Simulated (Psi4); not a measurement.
# A workflow on Si2H5OF (SMILES O[SiH](F)[SiH3]), part 2 of 2

Psi4 1.11. The steps go on from the part before.

### 3 The harmonic vibrations at BP86/def2-SVP (density fitting) (run 2)

The input, fh5osi2.sdf:

```

     RDKit          3D

  9  8  0  0  0  0  0  0  0  0999 V2000
   -0.3702   -0.6268    1.7923 O   0  0  0  0  0  0  0  0  0  0  0  0
   -0.8368   -0.1704    0.2524 Si  0  0  1  0  0  4  0  0  0  0  0  0
   -1.7935    1.1678    0.3193 F   0  0  0  0  0  0  0  0  0  0  0  0
    1.1396    0.3674   -0.8990 Si  0  0  0  0  0  4  0  0  0  0  0  0
   -1.0631   -1.0106    2.3609 H   0  0  0  0  0  0  0  0  0  0  0  0
   -1.6851   -1.2307   -0.3983 H   0  0  0  0  0  0  0  0  0  0  0  0
    0.8050    0.8635   -2.2795 H   0  0  0  0  0  0  0  0  0  0  0  0
    2.0101   -0.8535   -1.0235 H   0  0  0  0  0  0  0  0  0  0  0  0
    1.8921    1.4401   -0.1619 H   0  0  0  0  0  0  0  0  0  0  0  0
  2  1  1  0
  3  2  1  0
  4  2  1  0
  5  1  1  0
  2  6  1  6
  7  4  1  0
  8  4  1  0
  9  4  1  0
M  END
$$$$
```

The input, run.py:

```python
import psi4
from rdkit import Chem

psi4.set_memory('1600 MB')
psi4.set_num_threads(1)
psi4.set_output_file('run.log', False)

rd = Chem.SDMolSupplier('fh5osi2.sdf', removeHs=False, sanitize=False)[0]
xyz = rd.GetConformer().GetPositions()
atoms = '\n'.join(f'{a.GetSymbol()} {x:.4f} {y:.4f} {z:.4f}' for a, (x, y, z) in zip(rd.GetAtoms(), xyz))
geom = psi4.geometry('0 1\n' + atoms + '')

psi4.set_options({
    't': 900.0,
    'rotational_symmetry_number': 1,
})

energy_value, wavefunction = psi4.frequencies('bp86/def2-SVP', return_wfn=True)
print('E =', round(energy_value, 9))
print('wavenumbers / cm^-1:', wavefunction.frequencies().np.round(1))
for k in ('ZPVE', 'ENTHALPY', 'GIBBS FREE ENERGY'):
    print(f'{k}: {psi4.variable(k):.8f} Eh')
for k, v in sorted(psi4.core.scalar_variables().items()):
    print(f'{k:45s} {v:18.10f}')
```

Command:

```console
$ python run.py
```

run.log (excerpt; [...] marks lines left out):

```text
[...]
  Running in c1 symmetry.
[...]
  Nuclear repulsion =  224.482853214420118
[...]
  Multiplicity = 1
[...]
  Nalpha       = 25
  Nbeta        = 25
[...]
    Number of basis functions: 89
[...]
   @DF-RKS iter   1:  -756.63826799207050   -3.11508e-01   8.63312e-03 ADIIS/DIIS
[...]
   @DF-RKS iter  12:  -756.87792641598219   -2.95586e-12   6.68389e-09 DIIS
[...]
  @DF-RKS Final Energy:  -756.87792641598219
   => Energetics <=
    Nuclear Repulsion Energy =            224.4937717385021472
    One-Electron Energy =               -1495.4774329537794983
    Two-Electron Energy =                 576.9104927792516264
    DFT Exchange-Correlation Energy =     -62.8047579799564204
    Empirical Dispersion Energy =           0.0000000000000000
    VV10 Nonlocal Energy =                  0.0000000000000000
    Total Energy =                       -756.8779264159821878
[...]
  -Total Gradient:
     Atom            X                  Y                   Z
    ------   -----------------  -----------------  -----------------
       1        0.000105358337     0.000057405613     0.000071123345
       2       -0.000010882662     0.000016633576    -0.000057843420
       3        0.000028491432    -0.000038525640     0.000038709553
       4        0.000152762758     0.000106681113     0.000141705858
       5       -0.000036268188    -0.000068337735     0.000046168040
       6       -0.000009765887    -0.000019376170     0.000033055809
       7       -0.000020391927     0.000063122314     0.000012722964
       8       -0.000035340616     0.000043447870     0.000071705878
       9       -0.000113304311    -0.000197056088    -0.000182438530
[...]
  ==> Harmonic Vibrational Analysis <==
[...]
  Freq [cm^-1]                 95.4376             124.1543            187.5340
[...]
  IR activ [km/mol]             0.1743              2.2683              8.5492
[...]
  Freq [cm^-1]                 252.5387            322.1004            409.2528
[...]
  IR activ [km/mol]            41.2734             92.6255              1.4828
[...]
  Freq [cm^-1]                 788.4006            819.0742            824.6507
[...]
  IR activ [km/mol]            62.6406             101.5032            187.5713
[...]
  Freq [cm^-1]                 884.4453            900.2245            905.6696
[...]
  Freq [cm^-1]                 936.4306           2139.6559           2156.4301
[...]
  Freq [cm^-1]                2166.9868           2173.0309           3735.6430
[...]
```

The script printed:

```text
Warning: used thermodynamics relations inappropriate for low-frequency modes: ['95.4376' '124.1543' '187.5340' '252.5387' '322.1004' '409.2528'
 '500.9399' '511.9296']
E = -756.877926828
wavenumbers / cm^-1: [  95.4  124.2  187.5  252.5  322.1  409.3  500.9  511.9  720.2  788.4
  819.1  824.7  884.4  900.2  905.7  936.4 2139.7 2156.4 2167.  2173.
 3735.6]
ZPVE: 0.04910523 Eh
ENTHALPY: -756.78745785 Eh
GIBBS FREE ENERGY: -756.95767788 Eh
CURRENT ENERGY                                   -756.8779268281
CURRENT REFERENCE ENERGY                         -756.8779268281
DD SOLVATION ENERGY                                 0.0000000000
DFT FUNCTIONAL TOTAL ENERGY                      -756.8779268281
DFT TOTAL ENERGY                                 -756.8779268281
DFT VV10 ENERGY                                     0.0000000000
DFT XC ENERGY                                     -62.8045068995
ENTHALPY                                         -756.7874578541
ENTHALPY CORRECTION                                 0.0904689740
FINDIF NUMBER                                      49.0000000000
GIBBS FREE ENERGY                                -756.9576778845
GIBBS FREE ENERGY CORRECTION                       -0.0797510564
GRID ELECTRONS ALPHA                               25.0000019837
GRID ELECTRONS BETA                                25.0000019837
GRID ELECTRONS TOTAL                               50.0000039674
NUCLEAR REPULSION ENERGY                          224.4895495298
ONE-ELECTRON ENERGY                             -1495.4686362847
PCM POLARIZATION ENERGY                             0.0000000000
PE ENERGY                                           0.0000000000
SCF ITERATION ENERGY                             -756.8779268281
SCF ITERATIONS                                     12.0000000000
SCF TOTAL ENERGY                                 -756.8779268281
THERMAL ENERGY                                   -756.7903079836
THERMAL ENERGY CORRECTION                           0.0876188445
TWO-ELECTRON ENERGY                               576.9056668264
ZERO K ENTHALPY                                  -756.8288215975
ZPVE                                                0.0491052306
```

Wall time 4.7 min (1 thread of Intel Xeon Platinum 8488C (Sapphire Rapids), shared host); peak memory 0.69 GiB.

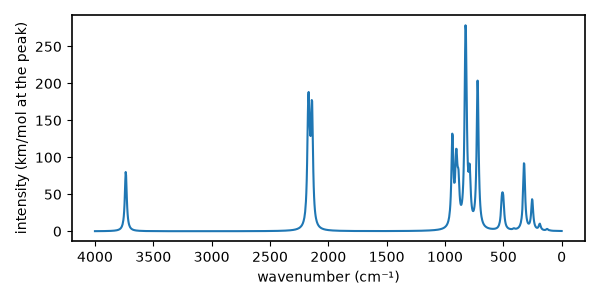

Harmonic infrared spectrum, unscaled, lines broadened by 10 cm⁻¹.

### 4 What came out

What follows sums up all 2 parts.

| quantity | value |
| --- | --- |
| run 1, BP86/def2-SVP: total energy at the end | -756.87793 Eh |
| run 1, BP86/def2-SVP: dipole moment | 1.55 D |
| run 1, BP86/def2-SVP: HOMO energy | -7.14 eV |
| run 1, BP86/def2-SVP: LUMO energy | -0.81 eV |
| run 1, BP86/def2-SVP: HOMO–LUMO gap | 6.33 eV |
| run 2, BP86/def2-SVP: lowest harmonic wavenumber | 95 cm⁻¹ |
| run 2, BP86/def2-SVP: highest harmonic wavenumber | 3736 cm⁻¹ |
| run 2, BP86/def2-SVP: zero-point energy | 128.9 kJ/mol |
| run 2, BP86/def2-SVP: ideal-gas entropy at 900 K (symmetry number 1 as used) | 118.7 cal/(mol K) |

**Reading.** The optimisation (run 1, BP86/def2-SVP) took 7 steps and changed the energy by -0.070 eV. All 21 modes (run 2, BP86/def2-SVP) are real, so the shape is a minimum at this level.
